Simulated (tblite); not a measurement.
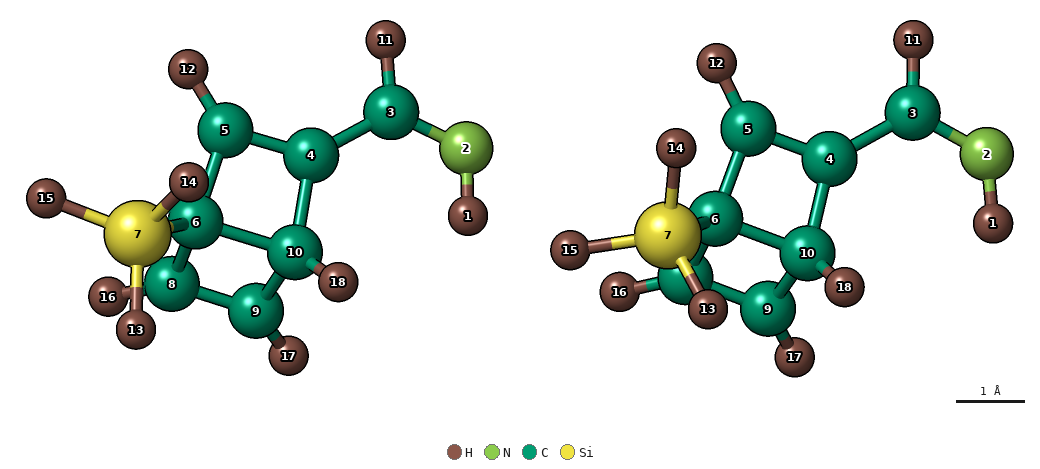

Two geometries of C7H9NSi, drawn at one scale. One is the start of a relaxation, the other its converged end. A ball-and-stick model, seen at a tilt.

Method: GFN2-xTB geometry optimisation, gas phase in tblite. 

### Which one is relaxed?

The left one is the relaxed one. The atom that moves furthest after the best rigid fit is H13 (0.89 Å). By element the largest moves are H 0.89 Å, Si 0.18 Å, N 0.17 Å, C 0.15 Å. Among the contacts that change: C6–C10 1.488 → 1.567 Å, C6–C8 1.449 → 1.516 Å, C4–C10 1.472 → 1.518 Å, C6–Si7 1.842 → 1.888 Å. Among the angles between lasting bonds that change: H1–N2–C3 122.2° → 113.8°, C6–Si7–H13 114.9° → 108.1°, C5–C6–C8 119.2° → 112.4°. Among other motions, torsion angles change about C6–Si7 by about 40°. After 117 geometry steps the energy has fallen by 0.606 eV.

The GFN2-xTB geometry optimisation behind this (18 atoms in its input) took 1.6 s (wall time) on one thread of Arm Neoverse N1, with a peak memory of 0.18 GiB. The host was shared, so the time is rough.
